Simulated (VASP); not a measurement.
# Sc on the Fe site in a supercell of Fe, part 4 of 5

How easily does Sc on the Fe site form in Fe? The host is relaxed first, then a supercell is run with and without the defect.

VASP 6.6.1, plane waves and PAW; the level of theory is named at each step.

So far. Step 3 (Relax the host again, on a new basis): The start already met the threshold, so nothing moved. Step 4 (The supercell without the defect): The host is treated as a metal, as its relaxation found a gap under 0.3 eV or none, and only the neutral defect is run.

## 5. Reference Sc

This step: PBEsol; plane waves and PAW (Sc_sv) (VASP 6.6.1).

System of this step: Sc. The structure is hexagonal, space group P6_3/mmc (No. 194). The conventional cell has a = 3.310 Å, b = 3.310 Å, c = 5.276 Å, α = 90.00°, β = 90.00°, γ = 120.00°. Sc has 12 Sc at 3.26 to 3.31 Å nearest.

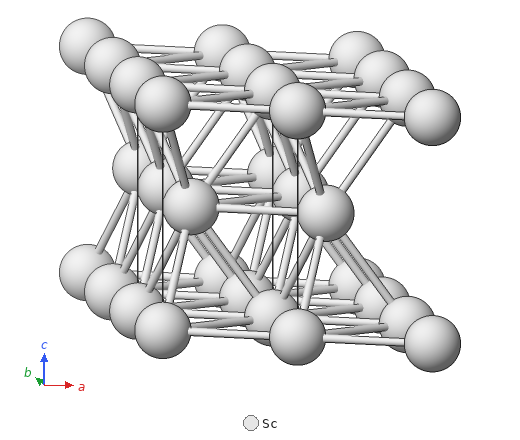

The cell of this step (scandium white). 2×3×1 cells are drawn. Some periodic images of atoms are drawn too.

The reference for Sc is its crystal, relaxed at the cutoff of the large cell.

Input file INCAR:

```
SYSTEM = Sc
PREC = Normal
ENCUT = 300
EDIFF = 1E-05
NELM = 120
ISMEAR = 1
SIGMA = 0.1
LREAL = Auto
ALGO = Fast
GGA = PS
NBANDS = 17
LORBIT = 11
LWAVE = .FALSE.
LCHARG = .FALSE.
KPAR = 8
IBRION = 2
NSW = 25
ISIF = 3
EDIFFG = -0.02
POTIM = 0.4
```

Input file POSCAR:

```
Sc
1.0
    3.3100000000      0.0000000000      0.0000000000
   -1.6550000000      2.8665440865      0.0000000000
    0.0000000000      0.0000000000      5.2761400000
Sc
2
Direct
    0.0000000000      0.0000000000      0.0000000000
    0.3333333333      0.6666666667      0.5000000000
```

Input file KPOINTS:

```
Automatic mesh
0
Gamma
9 9 5
0 0 0
```

PAW data sets: Sc_sv (PBE family, release 64).

On the command line:

```console
$ mpirun -np 8 vasp_std
```

Log:

```text
[banner, memory and clock lines left out]
running    8 mpi-ranks, on    1 nodes
 distrk:  each k-point on    1 cores,    8 groups
 distr:  one band on    1 cores,    1 groups

 POSCAR found type information on POSCAR Sc
 POSCAR found :  1 types and       2 ions
 [... a notice as in an earlier step ...]

|                                                                             |
|               ----> ADVICE to this user running VASP <----                  |
|                                                                             |
|     You have a (more or less) 'small supercell' and for smaller cells       |
|     it is recommended to use the reciprocal-space projection scheme!        |
|     The real-space optimization is not efficient for small cells and it     |
|     is also less accurate ...                                               |
|     Therefore, set LREAL=.FALSE. in the INCAR file.                         |
|                                                                             |

 [... a notice as in an earlier step ...]

 LDA part: xc-table for (Slater+PW92), standard interpolation
 POSCAR, INCAR and KPOINTS ok, starting setup
 FFT: planning ... GRIDC
 FFT: planning ... GRID_SOFT
 FFT: planning ... GRID
 WAVECAR not read
 entering main loop
       N       E                     dE             d eps       ncg     rms          rms(c)
DAV:   1     0.189624715786E+03    0.18962E+03   -0.85084E+03  1328   0.906E+02
DAV:   2    -0.775627323522E+01   -0.19738E+03   -0.19582E+03  1424   0.486E+02
DAV:   3    -0.146672699520E+02   -0.69110E+01   -0.66492E+01  1997   0.858E+01
DAV:   4    -0.147877980456E+02   -0.12053E+00   -0.12026E+00  1714   0.110E+01
DAV:   5    -0.147900674635E+02   -0.22694E-02   -0.22690E-02  2096   0.135E+00    0.773E+00
RMM:   6    -0.132857468380E+02    0.15043E+01   -0.20847E+00  1265   0.189E+01    0.268E+00
RMM:   7    -0.132007137404E+02    0.85033E-01   -0.39355E+00  1394   0.147E+01    0.150E+00
RMM:   8    -0.131703506295E+02    0.30363E-01   -0.25250E-01  1294   0.576E+00    0.524E-01
RMM:   9    -0.131786474108E+02   -0.82968E-02   -0.14254E-01  1432   0.219E+00    0.138E-01
RMM:  10    -0.131803219458E+02   -0.16745E-02   -0.23821E-02  1436   0.890E-01    0.655E-02
RMM:  11    -0.131807389494E+02   -0.41700E-03   -0.56706E-03  1386   0.520E-01    0.297E-02
RMM:  12    -0.131808895400E+02   -0.15059E-03   -0.16332E-03  1503   0.249E-01    0.102E-02
RMM:  13    -0.131809402471E+02   -0.50707E-04   -0.50645E-04  1259   0.129E-01    0.110E-02
RMM:  14    -0.131809423656E+02   -0.21185E-05   -0.97569E-05  1050   0.688E-02
   1 F= -.13180942E+02 E0= -.13180158E+02  d E =-.131809E+02
 curvature:   0.00 expect dE= 0.000E+00 dE for cont linesearch  0.000E+00
 trial: gam= 0.00000 g(F)=  0.541E-46 g(S)=  0.626E-01 ort = 0.000E+00 (trialstep = 0.100E+01)
 search vector abs. value=  0.626E-01
 bond charge predicted
       N       E                     dE             d eps       ncg     rms          rms(c)
DAV:   1    -0.139630281957E+02   -0.78209E+00   -0.21928E+01  1520   0.653E+01    0.598E+00
RMM:   2    -0.132524968491E+02    0.71053E+00   -0.13412E+00  1305   0.162E+01    0.218E+00
RMM:   3    -0.132188614493E+02    0.33635E-01   -0.13677E+00  1375   0.109E+01    0.100E+00
RMM:   4    -0.132147632681E+02    0.40982E-02   -0.74886E-02  1394   0.368E+00    0.309E-01
RMM:   5    -0.132164703907E+02   -0.17071E-02   -0.30223E-02  1476   0.139E+00    0.588E-02
RMM:   6    -0.132170668204E+02   -0.59643E-03   -0.64683E-03  1516   0.645E-01    0.640E-02
RMM:   7    -0.132171489031E+02   -0.82083E-04   -0.89892E-04  1439   0.193E-01    0.313E-02
RMM:   8    -0.132171170294E+02    0.31874E-04   -0.24362E-04  1257   0.208E-01    0.769E-03
RMM:   9    -0.132171253293E+02   -0.82999E-05   -0.88692E-05  1034   0.769E-02
   2 F= -.13217125E+02 E0= -.13216501E+02  d E =-.361830E-01
[...]
3 F= -.13217481E+02 E0= -.13216903E+02  d E =-.365384E-01
[...]
4 F= -.13217490E+02 E0= -.13216904E+02  d E =-.365480E-01
[...]
5 F= -.13218730E+02 E0= -.13218251E+02  d E =-.123960E-02
 trial-energy change:   -0.001240  1 .order   -0.001224   -0.001570   -0.000878
 step:   2.3160(harm=  2.3160)  dis= 0.00000  next Energy=   -13.219271 (dE=-0.178E-02)
 bond charge predicted
       N       E                     dE             d eps       ncg     rms          rms(c)
DAV:   1    -0.132230671129E+02   -0.43425E-02   -0.46747E-01  1254   0.133E+01    0.485E-01
RMM:   2    -0.132204702841E+02    0.25968E-02   -0.22100E-02  1363   0.242E+00    0.276E-01
RMM:   3    -0.132192110393E+02    0.12592E-02   -0.86447E-03  1365   0.947E-01    0.539E-02
RMM:   4    -0.132192543680E+02   -0.43329E-04   -0.70180E-04  1487   0.335E-01    0.274E-02
RMM:   5    -0.132192632192E+02   -0.88512E-05   -0.11077E-04  1071   0.107E-01    0.121E-02
RMM:   6    -0.132192643327E+02   -0.11135E-05   -0.22409E-05   859   0.726E-02
   6 F= -.13219264E+02 E0= -.13218882E+02  d E =-.177400E-02
 curvature:  -1.18 expect dE=-0.800E-05 dE for cont linesearch -0.547E-05
 trial: gam= 0.00000 g(F)=  0.211E-48 g(S)=  0.681E-05 ort =-0.852E-04 (trialstep = 0.128E+01)
 search vector abs. value=  0.681E-05
 reached required accuracy - stopping structural energy minimisation
```

Run time: 4.2 s. Hardware: 8 MPI ranks of Intel Xeon Platinum 8488C (Sapphire Rapids), shared host; peak memory 0.95 GiB; 28 s of CPU time.

Parts of OUTCAR (step 5):

```text
   k-points           NKPTS =     36   k-points in BZ     NKDIM =     36   number of bands    NBANDS=     17

   ENCUT  =  300.0 eV  22.05 Ry    4.70 a.u.   4.67  4.67  7.45*2*pi/ulx,y,z

   NELECT =      22.0000    total number of electrons

 E-fermi :   3.8721

 k-point     1 :       0.0000    0.0000    0.0000
  band No.  band energies     occupation
    ...
      6     -23.6958      2.00000
      7     -23.6958      2.00000
      8     -23.6623      2.00000
      9      -1.3633      2.00000
     10       2.1538      2.00000
     11       4.6239     -0.00000
     12       5.5053     -0.00000
     13       5.5053     -0.00000
     14       5.8041     -0.00000
     15       5.9932      0.00000
    ...

  Total       -0.0010842     -0.0010842      0.0187190      0.0000000      0.0000000     -0.0000000
  in kB       -0.0370061     -0.0370061      0.6388961      0.0000000      0.0000000     -0.0000000
  external PRESSURE =       0.1882947 kB  Pullay stress =       0.0000000 kB

 POSITION                                       TOTAL-FORCE (eV/Angst)
 -----------------------------------------------------------------------------------
     -1.63399      2.83016     -0.00000         0.000000      0.000000     -0.000000
     -0.00000      1.88677      2.53771        -0.000000      0.000000      0.000000
 -----------------------------------------------------------------------------------
    total drift:                                0.000001     -0.000000     -0.000000

  FREE ENERGIE OF THE ION-ELECTRON SYSTEM (eV)
  ---------------------------------------------------
  free  energy   TOTEN  =       -13.2192643327 eV

  energy  without entropy=      -13.2181159060  energy(sigma->0) =      -13.21888152

[... 1 part as in an earlier step ...]

[... 15 further parts left out ...]
```

CONTCAR:

```
Sc
   1.00000000000000
     3.2679859922526528    0.0000000000000000   -0.0000000000000000
    -1.6339929961263264    2.8301588884770270   -0.0000000000000000
     0.0000000000000000    0.0000000000000000    5.0754132250530528
  Sc
     2
Direct
     0.0000000000000000    1.0000000000000000    0.0000000000000000
     0.3333333332999970    0.6666666667000030    0.5000000000000000
```

The k-mesh is coarse for a metal. The run keeps the 24 symmetry operations of its start, so it cannot find a distortion of lower symmetry.

The steps of the relaxation:

```tsv
step	energy less that of the first step (eV)	largest force (eV/Å)	pressure (GPa)	volume (Å³)
1	0.0000	0.0000	-3.25	50.06
2	-0.0362	0.0000	-0.32	47.18
3	-0.0365	0.0000	0.21	46.82
4	-0.0365	0.0000	0.09	46.88
5	-0.0378	0.0000	0.08	46.91
6	-0.0383	0.0000	0.02	46.94
```

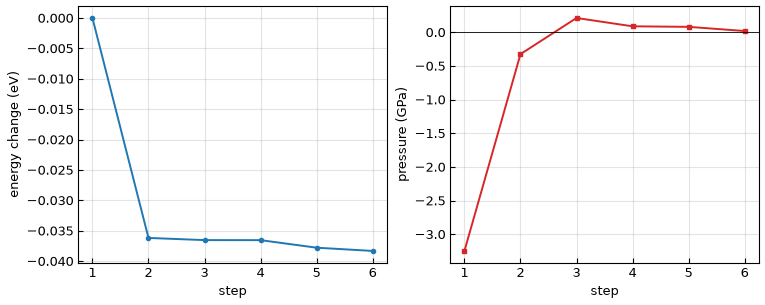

Energy and pressure along the relaxation.

```tsv
conventional cell, symmetrised	before	after	change
a (Å)	3.310	3.268	-1.3 %
b (Å)	3.310	3.268	-1.3 %
c (Å)	5.276	5.075	-3.8 %
volume (Å³/atom)	25.03	23.47	-6.2 %
```

The relaxed structure:

```xyz
2
Lattice="3.2680 0.0000 0.0000 -1.6340 2.8302 0.0000 0.0000 0.0000 5.0754" Properties=species:S:1:pos:R:3 pbc="T T T"
Sc    0.0000    0.0000    0.0000
Sc    0.0000    1.8868    2.5377
```

Numbers from this step:

| Quantity | Value |
| --- | --- |
| electronic steps | 44 |
| electrons | 22 |
| free energy (TOTEN) | -13.22 eV |
| energy at zero smearing | -13.22 eV |
| Fermi energy | 3.872 eV |

The run ended after 6 ionic steps, 0.038 eV below its first step, once forces and stress met EDIFFG = -0.02.

Energy at zero smearing: -13.21888 eV.

(Part 4 of 5 ends here.)

[Lines on the potential files, build, host, timing and source positions are cut from VASP's logs without a mark.]

[Logs are printed without paths, hosts, clocks, repeated set-up lines and the standing remarks that a program may print on its own settings, such as how far it seeks lower states.]

[Hosts, paths, dates, database ids (printed as entryN), source tags and the programs' standing remarks are cut or masked in the printed files.]

[Runs that stopped without an error message from VASP are left out.]

[In band tables of VASP the shares of atoms and orbitals are scaled to a sum of 1 inside the atoms' spheres.]
